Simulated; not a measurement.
# Stack of 1T-CdCl2 under 1T-PtTe2, shifted by two thirds of the diagonal in a perpendicular field

What dipole does a perpendicular field induce in the stack of 1T-CdCl2 under 1T-PtTe2, shifted by two thirds of the diagonal, and does the gap follow? A positive field points along +c.

Method: plane-wave DFT, PBE-D3(BJ), built-in PAW.

## 1. The starting structure

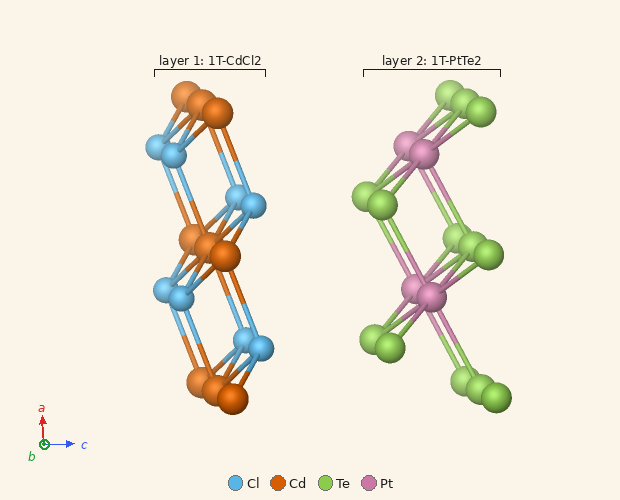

The cell as given, from the side, with the c axis across the page (chlorine blue, cadmium orange, tellurium green, platinum pink). 2×2×1 cells are drawn. Bonds to atoms that aren't drawn are left out. Some periodic images of atoms are drawn too.

The cell holds 6 atoms: 2 Cl, 1 Cd, 2 Te and 1 Pt. Its edges and angles: a = 3.965 Å, b = 3.965 Å, c = 45.837 Å, α = 90.0°, β = 90.0°, γ = 120.0°. Regions: layer 1: 1T-CdCl2, 3 atoms (2 Cl and 1 Cd); layer 2: 1T-PtTe2, 3 atoms (2 Te and 1 Pt). Vacuum lies along c.

## 2. Relaxation

The starting cell is a guess, so the in-plane lattice and the atoms are relaxed first, with the slab cut off from its images along the normal.

Input file input.yaml:

```yaml
crystal:
  lattice:
    - [3.965, 0.0, 0.0]
    - [-1.9825, 3.433790726, 0.0]
    - [0.0, 0.0, 45.8371811586]
  atoms:
    - { symbol: Cl, position: [0.6666666667, 0.3333333333, 0.4188739254] }
    - { symbol: Cd, position: [0.0, 0.0, 0.4383870623] }
    - { symbol: Cl, position: [0.3333333333, 0.6666666667, 0.4579001992] }
    - { symbol: Te, position: [0.3333333333, 0.6666666667, 0.5277125201] }
    - { symbol: Pt, position: [0.6666666667, 0.3333333333, 0.5544192973] }
    - { symbol: Te, position: [0.0, 0.0, 0.5811260746] }
  periodic: [true, true, false]
kpoints:
  mp_grid: { grid: [12, 12, 1] }
hamiltonian:
  xc: pbe
  dispersion: d3bj
scf:
  occupations: { method: fermi_dirac, width: 0.05 }
  convergence: { dr2_threshold: 1.0e-09 }
relax:
  f_tol: 0.004
  max_steps: 90
  cell: {}
output:
  write_potential: true
  write_density: true
  volumetric_format: npy
```

Command:

```sh
$ dft run input.yaml --threads 2 --pin off --max-ram 4096MiB --backend cpu --events-out ev --progress --plain --runs-dir out
```

Numbers of over 12 decimals in the logs are rounded to 6 here.

Log:

```text
Warning: relax.cell: scf.convergence.dr2_threshold = 1e-9 eV is looser than the 1.97332533355e-10 eV advised for a relaxation that steers and ends on the stress (1e-10 eV for each atom of the cell: 6, times the square of relax.cell.stress_2d_tol = 0.05 N/m over 17.4 Å (the atoms' height at the walk's start and 5 Å past either face), 2.867e-2 GPa, over a crystal's default 0.05). What an SCF threshold leaves in a stress goes as its square root, and in the free energy as the threshold itself, and one threshold admits the most on a small cell: [figures from the program's tests cut] Set scf.convergence.dr2_threshold to 1.97332533355e-10 eV or tighter. [rest of the remark cut]
Engine: dft, aarch64-unknown-linux-gnu
Pseudopotentials: kind: paw
Pseudopotential: Cl, paw, valence charge 7, recommended cutoff 420 eV (normal), Cl.paw
Pseudopotential: Cd, paw, valence charge 20, recommended cutoff 420 eV (normal), Cd.paw
Pseudopotential: Te, paw, valence charge 16, recommended cutoff 420 eV (normal), Te.paw
Pseudopotential: Pt, paw, valence charge 18, recommended cutoff 420 eV (normal), Pt.paw
Functional definition: PBE
  parameter kappa = 0.804
  parameter beta = 0.066725
  exchange = pbe_x(kappa = kappa, mu = beta*pi^2/3)
  correlation = pbe_c(beta = beta)
Crystal: 6 atoms, lattice volume = 624.072 Å³
Basis set: ecut = 420 eV, 12321 PW (Γ), exchange–correlation on 54×54×640 points (8 copies of the dense FFT grid, shifted against one another)
Bands: 51, of which v1, the nominal top of the filled ones, is band 42 counted from 1 (41 counted from 0)
Symmetry: 6 space group operations
Space group: P3m1 (ITA 156), of the structure as read, at distance tolerance 8.5e-5 Å
k-points: 19 of 144 (time reversal used)
Non-local potential: Cl, projectors of the file, l = 0: 2, l = 1: 2, l = 2: 2
Non-local potential: Cd, projectors of the file, l = 0: 3, l = 1: 2, l = 2: 2, l = 3: 1
Non-local potential: Te, projectors of the file, l = 0: 2, l = 1: 2, l = 2: 2, l = 3: 2
Non-local potential: Pt, projectors of the file, l = 0: 3, l = 1: 2, l = 2: 2, l = 3: 1
PAW form: soft (Blöchl's): semilocal exchange-correlation on the pseudo side does not see the compensation charge
PAW one-centre angular grid: Cl, 110 points (default); XC on 64 Gauss nodes
PAW one-centre angular grid: Cd, 590 points (default); XC on 64 Gauss nodes
PAW one-centre angular grid: Te, 590 points (default); XC on 64 Gauss nodes
PAW one-centre angular grid: Pt, 590 points (default); XC on 64 Gauss nodes
Initial density: superposition of atomic densities (neutral atoms: chi_scale 0, normalization atom), corrected by the library's trained network
Initial wavefunctions: pseudopotential atomic-orbital guess
Functional: x = pbe(κ = 0.804, μ = 0.219515), c = pbe(β = 0.066725)
SCF iter   1: F=—  HF=-36900.294297 eV  |F-HF|=—  |Δ(HF+E_count)|=         —  Δρ=1.19e-3  dr2=6.34e-2  ethr=1.77e-3  ⟨swp⟩=16.6  Hψ=6491  notcnv=0  defer=18
preconditioner: auto → Resta (q_TF=auto, 1.953 Å⁻¹)  ε∞=1.9  [insulator: Δε(μ)=0.663 eV  Ē_g=11.013 eV  σ=0.050 eV  W_gap=1.00  n_scr=82 (ndim 8)  ℏωp=10.3 eV  f_vac=0.760  D(μ)=0.01/eV (n_scr^D=0)  ε∞_Penn≈1.9  vacuum switching on, ρ_ref=8.8e-3 e/Å³]
SCF iter   2: F=—  HF=-36900.291205 eV  |F-HF|=—  |Δ(HF+E_count)|=   3.09e-3  Δρ=1.14e-3  dr2=7.28e-2  ethr=7.55e-5  ⟨swp⟩=4.8  Hψ=2555  notcnv=0  defer=54
SCF iter   3: F=—  HF=-36900.288166 eV  |F-HF|=—  |Δ(HF+E_count)|=   3.04e-3  Δρ=6.56e-4  dr2=4.31e-2  ethr=7.55e-5  ⟨swp⟩=4.5  Hψ=1553  notcnv=0  defer=54
SCF iter   4: F=—  HF=-36900.284584 eV  |F-HF|=—  |Δ(HF+E_count)|=   3.58e-3  Δρ=3.03e-4  dr2=6.48e-3  ethr=5.13e-5  ⟨swp⟩=2.7  Hψ=1468  notcnv=0  defer=48
SCF iter   5: F=—  HF=-36900.284025 eV  |F-HF|=—  |Δ(HF+E_count)|=   5.59e-4  Δρ=1.30e-4  dr2=3.13e-4  ethr=7.72e-6  ⟨swp⟩=3.0  Hψ=1508  notcnv=0  defer=48
SCF iter   6: F=—  HF=-36900.284071 eV  |F-HF|=—  |Δ(HF+E_count)|=   4.60e-5  Δρ=7.52e-5  dr2=5.31e-5  ethr=3.73e-7  ⟨swp⟩=3.2  Hψ=1832  notcnv=0  defer=48
SCF iter   7: F=—  HF=-36900.284023 eV  |F-HF|=—  |Δ(HF+E_count)|=   4.76e-5  Δρ=2.91e-5  dr2=3.92e-6  ethr=6.32e-8  ⟨swp⟩=3.0  Hψ=1586  notcnv=0  defer=48
SCF iter   8: F=—  HF=-36900.284131 eV  |F-HF|=—  |Δ(HF+E_count)|=   1.07e-4  Δρ=1.08e-5  dr2=1.17e-6  ethr=4.67e-9  ⟨swp⟩=3.0  Hψ=2005  notcnv=0  defer=49
SCF iter   9: F=—  HF=-36900.284130 eV  |F-HF|=—  |Δ(HF+E_count)|=   1.03e-8  Δρ=4.32e-6  dr2=1.29e-7  ethr=1.39e-9  ⟨swp⟩=2.9  Hψ=1826  notcnv=0  defer=49
SCF iter  10: F=—  HF=-36900.284131 eV  |F-HF|=—  |Δ(HF+E_count)|=   5.20e-8  Δρ=1.41e-6  dr2=1.60e-8  ethr=1.53e-10  ⟨swp⟩=3.0  Hψ=1925  notcnv=0  defer=49
SCF iter  11: F=—  HF=-36900.284131 eV  |F-HF|=—  |Δ(HF+E_count)|=  9.46e-10  Δρ=4.60e-7  dr2=1.17e-9  ethr=1.91e-11  ⟨swp⟩=3.1  Hψ=1997  notcnv=0  defer=49
SCF iter  12: F=-36900.284131 eV  HF=-36900.284131 eV  |F-HF|=6.62e-10  |Δ(HF+E_count)|=   1.48e-9  Δρ=1.79e-7  dr2=6.16e-10  ethr=1.19e-12  ⟨swp⟩=11.8  Hψ=7073  notcnv=0
SCF 1 converged in 12 iterations: F = -36900.284131 eV  dr2 = 6.16e-10
  greatest PAW one-centre occupation: 1.000 electrons in one spin orbital (limit 2), on the Cd atom at site 1 (counted from 0), in its partial waves of l = 0
relax step   1: F+E_penalty+E_count = -36900.28413055 eV  Δ(F+E_penalty+E_count) = +0.000e0 eV  max|allowed force component| = 3.411e0 eV/Å  Δτ_max = 0.0000 Å  P = +17.825 N/m  Ω = 624.072 Å³  fix = [c, alpha, beta]  reactions: c +0.000 N/m  (12 SCF iters, accepted)
Crystal: 6 atoms, lattice volume = 637.850 Å³
Basis set: ecut = 420 eV, 12561 PW (Γ), exchange–correlation on 54×54×640 points (8 copies of the dense FFT grid, shifted against one another)
Initial density: handed on by an earlier stage of this run
Initial wavefunctions: those handed on with the density
iter 1 solved again at ethr=1.86e-4 eV; its pass at ethr=3.10e-3 eV (dr2=1.56e-1 eV) is discarded
SCF iter   1: F=—  HF=-36901.511977 eV  |F-HF|=—  |Δ(HF+E_count)|=         —  Δρ=3.83e-3  dr2=1.59e-1  ethr=1.86e-4  ⟨swp⟩=4.8  Hψ=6217  notcnv=0
preconditioner: auto → Resta (q_TF=auto, 1.946 Å⁻¹)  ε∞=1.9  [insulator: Δε(μ)=0.666 eV  Ē_g=10.672 eV  σ=0.050 eV  W_gap=1.00  n_scr=94 (ndim 8)  ℏωp=10.2 eV  f_vac=0.753  D(μ)=0.01/eV (n_scr^D=0)  ε∞_Penn≈1.9  vacuum switching on, ρ_ref=8.3e-3 e/Å³]
SCF iter   2: F=—  HF=-36901.508498 eV  |F-HF|=—  |Δ(HF+E_count)|=   3.48e-3  Δρ=2.83e-3  dr2=3.09e-1  ethr=1.86e-4  ⟨swp⟩=5.7  Hψ=2166  notcnv=0  defer=13
SCF iter   3: F=—  HF=-36901.494074 eV  |F-HF|=—  |Δ(HF+E_count)|=   1.44e-2  Δρ=1.90e-3  dr2=1.45e-1  ethr=1.86e-4  ⟨swp⟩=4.9  Hψ=1665  notcnv=0  defer=35
[...]
relax step   5: F+E_penalty+E_count = -36902.33178697 eV  Δ(F+E_penalty+E_count) = -1.629e-1 eV  max|allowed force component| = 1.899e-1 eV/Å  Δτ_max = 0.1971 Å  P = -0.861 N/m  Ω = 635.071 Å³  energy of the carried Pulay correction = -6.161e-4 eV  fix = [c, alpha, beta]  reactions: c -0.000 N/m  (12 SCF iters, accepted)
[...]
relax step   6: F+E_penalty+E_count = -36902.42278331 eV  Δ(F+E_penalty+E_count) = -9.100e-2 eV  max|allowed force component| = 1.870e-1 eV/Å  Δτ_max = 0.1949 Å  P = -0.656 N/m  Ω = 622.299 Å³  energy of the carried Pulay correction = +1.004e-4 eV  fix = [c, alpha, beta]  reactions: c -0.000 N/m  (12 SCF iters, accepted)
[...]
relax step   7: F+E_penalty+E_count = -36902.45153476 eV  Δ(F+E_penalty+E_count) = -2.875e-2 eV  max|allowed force component| = 8.030e-2 eV/Å  Δτ_max = 0.1915 Å  P = +0.054 N/m  Ω = 616.599 Å³  energy of the carried Pulay correction = +4.248e-4 eV  fix = [c, alpha, beta]  reactions: c +0.000 N/m  (13 SCF iters, accepted)
[...]
relax step   8: F+E_penalty+E_count = -36902.45246132 eV  Δ(F+E_penalty+E_count) = -9.266e-4 eV  max|allowed force component| = 9.552e-3 eV/Å  Δτ_max = 0.0171 Å  P = -0.015 N/m  Ω = 614.741 Å³  energy of the carried Pulay correction = +5.312e-4 eV  fix = [c, alpha, beta]  reactions: c -0.000 N/m  (9 SCF iters, accepted)
[...]
relax step   9: F+E_penalty+E_count = -36902.45247908 eV  Δ(F+E_penalty+E_count) = -1.776e-5 eV  max|allowed force component| = 7.866e-4 eV/Å  Δτ_max = 0.0038 Å  P = +0.002 N/m  Ω = 614.788 Å³  energy of the carried Pulay correction = +5.285e-4 eV  fix = [c, alpha, beta]  reactions: c +0.000 N/m  (8 SCF iters, accepted)
Initial wavefunctions: pseudopotential atomic-orbital guess (no wavefunctions were taken with the density)
iter 1 solved again at ethr=1.97e-6 eV; its pass at ethr=3.10e-3 eV (dr2=1.65e-3 eV) is discarded
SCF iter   1: F=—  HF=-36902.451878 eV  |F-HF|=—  |Δ(HF+E_count)|=         —  Δρ=1.42e-5  dr2=2.26e-7  ethr=1.97e-6  ⟨swp⟩=5.3  Hψ=10151  notcnv=0  defer=1
eigensolver tolerance schedule: the retry pair's looser diagonalisation over-reported the residual by 7316.73 of it (diagonalisation noise at an unbounded share of the residual, at the tolerance the schedule requests for it); recorded, not acted on — ethr = c·dr2/N_el stays at c = 1.0e-1
preconditioner: auto → Resta (q_TF=auto, 1.958 Å⁻¹)  ε∞=2.0  [insulator: Δε(μ)=0.508 eV  Ē_g=10.542 eV  σ=0.050 eV  W_gap=0.99  n_scr=82 (ndim 8)  ℏωp=10.4 eV  f_vac=0.724  D(μ)=0.01/eV (n_scr^D=0)  ε∞_Penn≈2.0  vacuum switching on, ρ_ref=8.1e-3 e/Å³]
SCF iter   2: F=—  HF=-36902.451988 eV  |F-HF|=—  |Δ(HF+E_count)|=   1.10e-4  Δρ=6.86e-6  dr2=6.77e-8  ethr=2.69e-10  ⟨swp⟩=5.7  Hψ=3487  notcnv=0
SCF iter   3: F=—  HF=-36902.451988 eV  |F-HF|=—  |Δ(HF+E_count)|=   3.97e-8  Δρ=2.64e-6  dr2=1.89e-8  ethr=8.06e-11  ⟨swp⟩=2.6  Hψ=1464  notcnv=0
SCF iter   4: F=—  HF=-36902.451988 eV  |F-HF|=—  |Δ(HF+E_count)|=   9.17e-9  Δρ=1.37e-6  dr2=2.82e-8  ethr=2.25e-11  ⟨swp⟩=2.9  Hψ=2013  notcnv=0
SCF iter   5: F=—  HF=-36902.451988 eV  |F-HF|=—  |Δ(HF+E_count)|=   3.10e-9  Δρ=3.21e-7  dr2=4.55e-9  ethr=2.25e-11  ⟨swp⟩=2.7  Hψ=1407  notcnv=0
SCF iter   6: F=-36902.451988 eV  HF=-36902.451988 eV  |F-HF|=1.67e-10  |Δ(HF+E_count)|=  2.69e-10  Δρ=2.21e-7  dr2=5.95e-10  ethr=1.19e-12  ⟨swp⟩=18.9  Hψ=8068  notcnv=0
SCF 10 converged in 6 iterations: F = -36902.451988 eV  dr2 = 5.95e-10
relax step  10: F+E_penalty+E_count = -36902.45198777 eV  Δ(F+E_penalty+E_count) = +4.913e-4 eV  max|allowed force component| = 7.902e-4 eV/Å  Δτ_max = 0.0000 Å  P = -0.002 N/m  Ω = 614.788 Å³  fix = [c, alpha, beta]  reactions: c -0.000 N/m  stress off target by 1.70e-3 N/m on what of the cell is left free  SCF on the basis re-selected at this cell (its energy is not comparable with the rows above)  (6 SCF iters)
basis re-selected at this cell: Δ(F+E_penalty+E_count) = +4.913e-4 eV, ΔP = -0.003 N/m vs the last step (what re-selecting the basis moved, of the pressure what is left beyond the Pulay correction that the steps carried, after the strain that the cell walked since its last selection, with what the two solves' SCF thresholds leave and, on support functions, any second-order correction that the steps lacked; it is no m [...]
WARN: The output density's exchange-correlation potential varies sharply where the density is thin. Do not read a vacuum level from v_tot or v_xc, or from such a field of the output density. On a cell that repeats whose density bears no net charge and no dipole along the vacuum's axis use v_es (v_loc + v_h of the components); under efield.dipole_correction with no amplitude use v_es + v_field, which holds any externa [...]
SCF converged after 6 iterations
Free energy (F): -36902.451988 eV
Harris-Foulkes:  -36902.451988 eV  (|F-HF|=1.67e-10)
Internal energy: -36902.451729 eV  (E = F + TS)
E sigma→0 (E₀):  -36902.451858 eV
Entropy (-TS):   -0.000259 eV (-0.043 meV/atom)
Fermi energy:    -4.348644 eV
--- Per-component energies (eV) ---
  E_band       = -2561.436105
  E_kinetic    = 1825.983756
  E_local      = -368582.673706  (includes V_loc(G=0)·N_el)
  E_nonlocal   = -329.219051
  E_hartree    = 183543.318110
  E_xc         = -900.618981
  E_vxc        = -975.735280  (∫ρ·V_xc dr)
  E_paw        = -24182.935619  (= ΣΔE_a)
  E_vpaw       = -1586.423911  (= ΣTr[D̂ρ^β])
  E_aug_tail   = 0.000004  (compensation charges beyond the density's cutoff)
  E_ewald      = 171725.425223
  E_disp       = -1.731466  (pairwise vdW)
  E_smearing   = -0.000259  (= −TS)
  E_closure    = 0.000000  (closes the sum)
  Σ components = -36902.451988   (vs F -36902.451988, Δ=0.00e0)
--- Forces (eV/Å), atoms counted from 1 ---
  atom   1  Cl     0.00000000    -0.00000000    -0.00021884
  atom   2  Cd     0.00000000     0.00000000    -0.00079048
  atom   3  Cl     0.00000000     0.00000000     0.00025039
  atom   4  Te     0.00000000     0.00000000     0.00049903
  atom   5  Pt     0.00000000    -0.00000000     0.00032631
  atom   6  Te     0.00000000    -0.00000000    -0.00006779
  max |Σ_I F_I| component: 1.39e-6 eV/Å
--- 2D stress c σ (N/m, compression-positive) ---
       -0.001700      -0.000000       0.000000
       -0.000000      -0.001700       0.000000
        0.000000       0.000000      -0.000000
  P = ½ c Tr σ = -0.0017 N/m
--- Band table (eV; the first three rows and the last of 19) ---
  k-point 0: bands = [... 38 lower, -6.7601, -5.5213, -4.5966, -4.5966, -4.0887, -2.2533, -2.2533, -1.8271, ... 5 higher]
  k-point 1: bands = [... 38 lower, -6.8819, -5.3959, -4.8835, -4.6581, -3.9145, -2.8240, -2.3811, -1.6061, ... 5 higher]
  k-point 2: bands = [... 38 lower, -7.2156, -5.4257, -5.1293, -4.8901, -3.7117, -3.5162, -2.5904, -1.1136, ... 5 higher]
  k-point 18: bands = [... 38 lower, -7.8681, -7.3992, -6.3919, -6.3647, -3.7110, -3.6857, -2.7196, -0.4795, ... 5 higher]
  the weakly bound empty levels are not read free of the cell's end (no_gap_told)
--- Relaxed structure (9 steps of the walk, 9 accepted, 1 SCFs on fresh bases) ---
  F+E_penalty+E_count = -36902.45198777 eV   max|allowed force component| = 7.902e-4 eV/Å   (the final SCF, on the basis selected at the relaxed cell)
  cell:  # Å, volume = 614.7880 Å³
    - [3.935396, 0, 0]
    - [-1.967698, 3.408153, 0]
    - [0, 0, 45.8371811586]
  atoms:
    - { symbol: Cl, position: [0.666667, 0.333333, 0.393333] }
    - { symbol: Cd, position: [-2.1198996045578684e-17, 0, 0.424083] }
    - { symbol: Cl, position: [0.333333, 0.666667, 0.454839] }
    - { symbol: Te, position: [0.333333, 0.666667, 0.537597] }
    - { symbol: Pt, position: [0.666667, 0.333333, 0.568705] }
    - { symbol: Te, position: [2.7767691666175295e-17, 0, 0.599862] }
```

It took 5.2 min on 2 threads of Arm Neoverse V2, shared host; peak memory 1.1 GiB; 10 min of CPU time.

The steps of the relaxation:

```tsv
step	energy less that of the first step (eV)	largest force component (eV/Å)	volume (Å³)
1	0.0000	3.4105	624.07
2	-1.2006	1.7943	637.85
3	-1.6383	0.9942	644.72
4	-1.8848	0.4493	643.31
5	-2.0477	0.1899	635.07
6	-2.1387	0.1870	622.30
7	-2.1674	0.0803	616.60
8	-2.1683	0.0096	614.74
9	-2.1683	0.0008	614.79
10*	-2.1679	0.0008	614.79
```

Relaxation steps marked * repeat the geometry before them on a plane-wave basis chosen anew for their cell, so energy and pressure can jump there.

The run keeps the 6 symmetry operations that it works with, so distortions that break them were not tested.

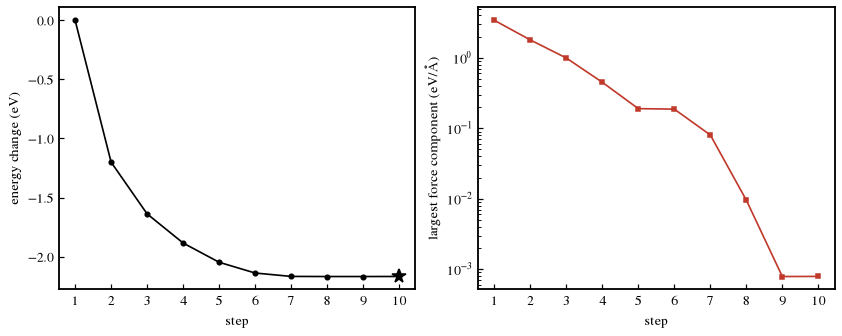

Energy and largest force along the relaxation. Stars mark steps on a basis chosen anew.

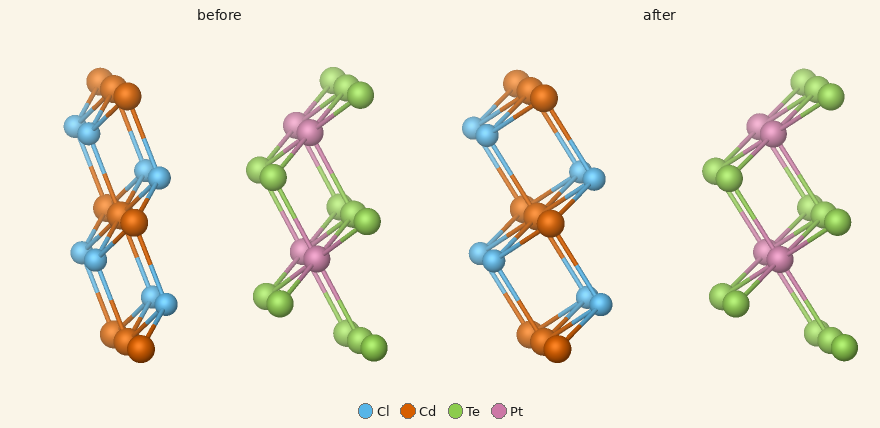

The structure before and after the relaxation, drawn at the same scale. Bonds to atoms that aren't drawn are left out.

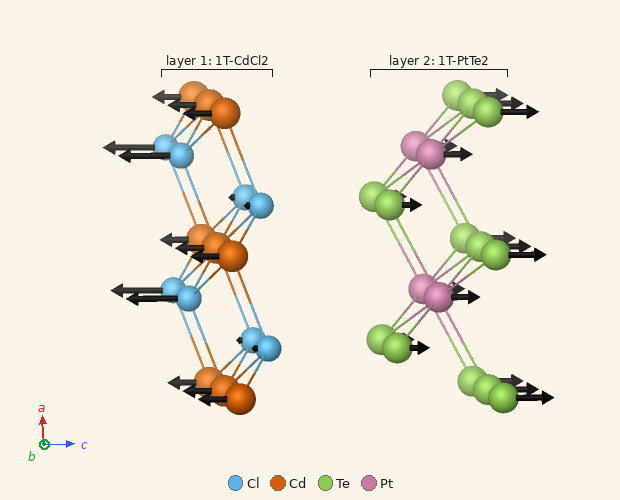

Displacements in the relaxation, exaggerated, measured against the changing cell; the longest in the cell stands for 1.17 Å. Bonds to atoms that aren't drawn are left out. 2×2×1 cells are drawn. Some periodic images of atoms are drawn too.

```tsv
cell as run	before	after	change
a (Å)	3.965	3.935	-0.7 %
b (Å)	3.965	3.935	-0.7 %
```

The atoms that moved most (Å, along periodic axes as changes of fractional coordinates times the final cell, across vacuum about the mean position):

```tsv
atom	dx	dy	dz	length
Cl1	0.000	0.000	-1.171	1.171
Te6	0.000	0.000	0.859	0.859
Cd2	0.000	0.000	-0.656	0.656
Pt5	0.000	0.000	0.655	0.655
Te4	0.000	0.000	0.453	0.453
Cl3	0.000	0.000	-0.140	0.140
```

Final coordinates:

```xyz
6
Lattice="3.9354 0.0000 0.0000 -1.9677 3.4082 0.0000 0.0000 0.0000 45.8372" Properties=species:S:1:pos:R:3
Cl    1.9677    1.1361   18.0293
Cd    0.0000    0.0000   19.4388
Cl    0.0000    2.2721   20.8485
Te    0.0000    2.2721   24.6419
Pt    1.9677    1.1361   26.0678
Te    0.0000    0.0000   27.4960
```

This step gave:

```yaml
energy_at_zero_smearing: -36902.4519 eV
```

The lattice constant a goes from 3.965 to 3.935 Å.

[end of part 1 of 2]

[Logs are printed without paths, hosts, clocks, repeated set-up lines and the standing remarks that a program may print on its own settings, such as how far it seeks lower states.]

[Hosts, paths, dates, database ids (printed as entryN), source tags and the programs' standing remarks are cut or masked in the printed files.]

[Maps of the electrostatic potential energy from the program leave out the sawtooth potential of an applied field or a dipole correction, so their vacuum need not be flat; planar profiles and work functions include it.]
